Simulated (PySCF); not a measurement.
# C4H9GaO (SMILES C=[CH][Ga]([CH3])[O]C): what the fields show

```xyz
15

C     2.9865   -0.1010   -0.0435
C     1.8377   -0.7555   -0.1150
Ga    0.0646    0.2180    0.0056
C    -0.3501    2.2188    0.2095
O    -1.2126   -0.9402   -0.0859
C    -2.4568   -1.5956   -0.1141
H     3.0206    0.9742    0.0777
H     3.9482   -0.5955   -0.1019
H     1.8270   -1.8360   -0.2363
H    -0.3378    2.5044    1.2628
H    -1.3466    2.4156   -0.1909
H     0.3764    2.8338   -0.3205
H    -2.4116   -2.4927    0.5104
H    -3.2546   -0.9478    0.2591
H    -2.6954   -1.8925   -1.1391
```

Geometry: GFN2-xTB.

Method: PySCF, wB97X-D/def2-SVPD, SCF density, gas phase.

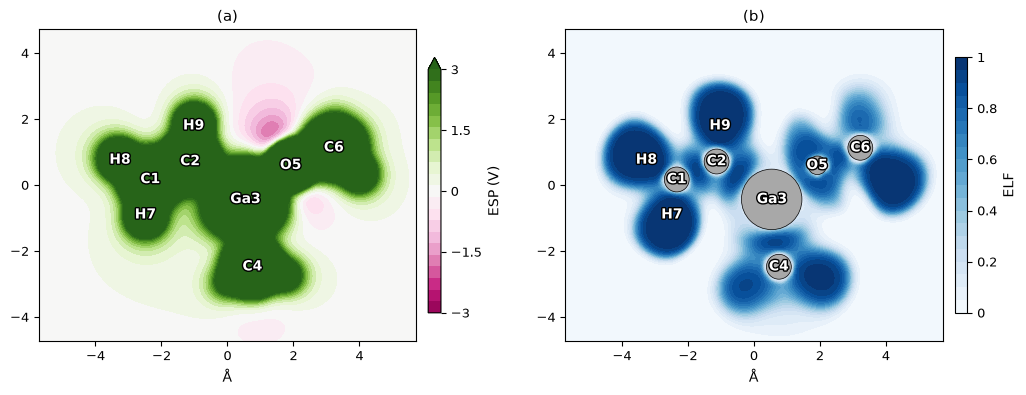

Figure 1. (a) electrostatic potential; (b) electron localisation function on the plane of atoms C4, Ga3 and O5. Grey discs cover the atomic cores in the ELF map.

### Describe what can be read from this map.

Atoms in the plane: C, Ga, O and H. C–C (1.32 Å): the ELF peaks at about 0.95 between the atoms: a multiple bond. C–O (1.41 Å): the ELF peaks at about 0.90 between the atoms; a polar covalent bond. Ga–O (1.73 Å): the ELF peaks at about 0.80 in the valence shell of O, 0.5 Å from its nucleus, and is about 0.15 at the midpoint. C–Ga (2.03 Å): the ELF peaks at about 0.95 in the valence shell of C, 0.7 Å from its nucleus, and is about 0.65 at the midpoint. C–H (1.08 Å): the ELF climbs to about 1 towards the hydrogen, as it does in any bond to H; an ordinary covalent bond to hydrogen. The ELF also peaks beside O5, away from the bonds: lone-pair regions. In this plane, outside the dense part of the molecule, the potential is most negative (−1.8 V) near O5.

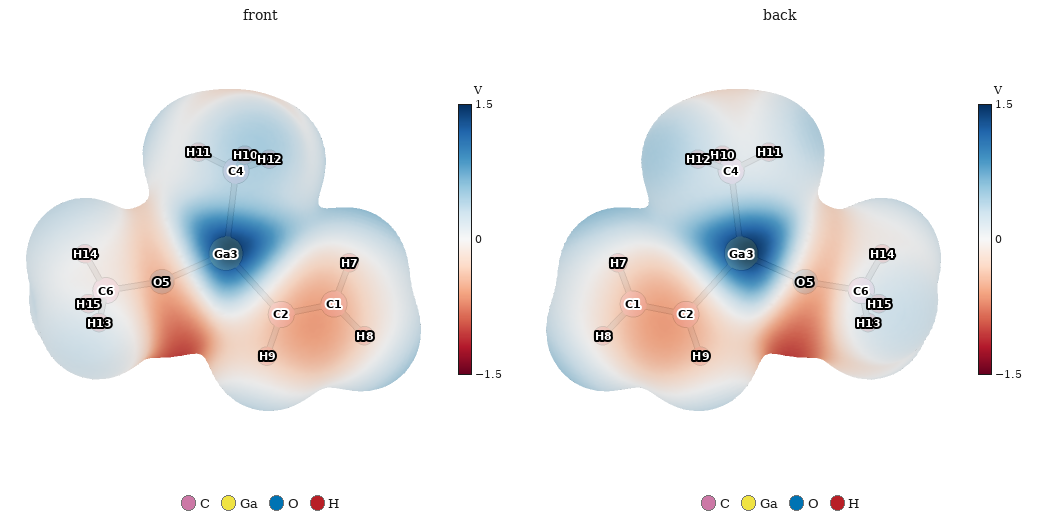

Figure 2. The electrostatic potential painted on the density surface at 0.001 e/bohr³, seen from the front and from behind; the colour scale runs from red (negative) to blue (positive).

### Describe the electrostatic potential map.

The most negative region (about −1.0 V) lies over O5, the most positive (about +1.4 V) over Ga3.

The TDDFT wB97X-D/def2-SVPD run behind this (15 atoms in its input) took 49 s on one thread of Arm Neoverse V2, with a peak memory of 0.97 GiB. The host was shared with other jobs, which can slow a run.
